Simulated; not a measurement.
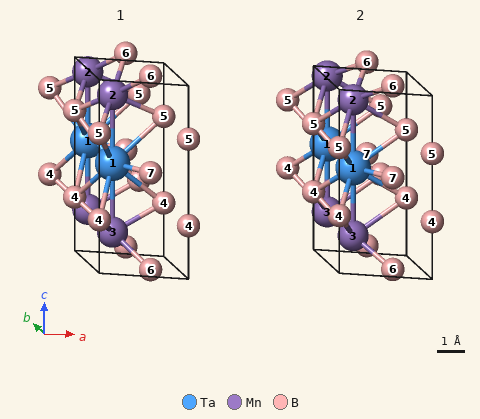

Two geometries of a crystal of TaMn$_{2}$B$_{4}$ (a generated structure, set up in P-6m2) (coarse preliminary run), drawn at one scale. One is the start of a relaxation, the other its converged end. Style: ball-and-stick. Shown: the cell of the calculation, repeated 1 × 2 × 1 with one cell outlined, slightly off an axis.

The calculation used DFT PBE, scalar-relativistic, plane waves, PAW. (plane-wave cutoff 420 eV; k-point mesh 6 × 6 × 4; occupations gaussian; smearing width 0.1 eV; collinear spin; cell and atoms relaxed; force threshold 0.04 eV/Å; at most 70 steps)

### Which one is relaxed?

Structure 1 is the relaxed one. The largest moves relative to the cell, 0.28 Å, are those of B4 and B5. B4 goes along −c. By element the largest moves are B 0.28 Å, Mn 0.11 Å. Ta stays in place. The drawn cell changes as follows: a = b 3.580 → 3.430 Å (−4.2 %), c 7.089 → 7.471 Å (+5.4 %); the volume changes by −3.3 %. Some distances before and after: Mn2–Mn3 1.843 → 2.160 Å, Mn2–B5 2.446 → 2.212 Å, Ta1–B4 2.450 → 2.591 Å, Ta1–B7 2.067 → 1.980 Å. Bond angles that change, for instance: Ta1–B4–Ta1 93.9° → 82.9°, Mn3–B4–Mn3 94.1° → 101.7°, Mn2–B6–Mn2 104.6° → 99.0°. The space group stays P-6m2 (No. 187). After 5 accepted moves (6 points after the start) the energy has fallen by 163 meV per atom. The largest force component goes from 2.2 to 0.013 eV/Å. The pressure goes from −1.06 to 0.03 GPa. The SCF was repeated once at an unchanged geometry on a basis and grid sized afresh for the cell, which shifted the energy by less than 0.05 meV per atom at most. The program noted that the starting moments weren't kept. The run may lie on a higher electronic state than the lowest, so the end point isn't shown to be the ground-state structure. Cost: 2.2 min on 1 thread of Intel(R) Xeon(R) Processor @ 2.70GHz, with other jobs on the host, peak memory 0.43 GiB.
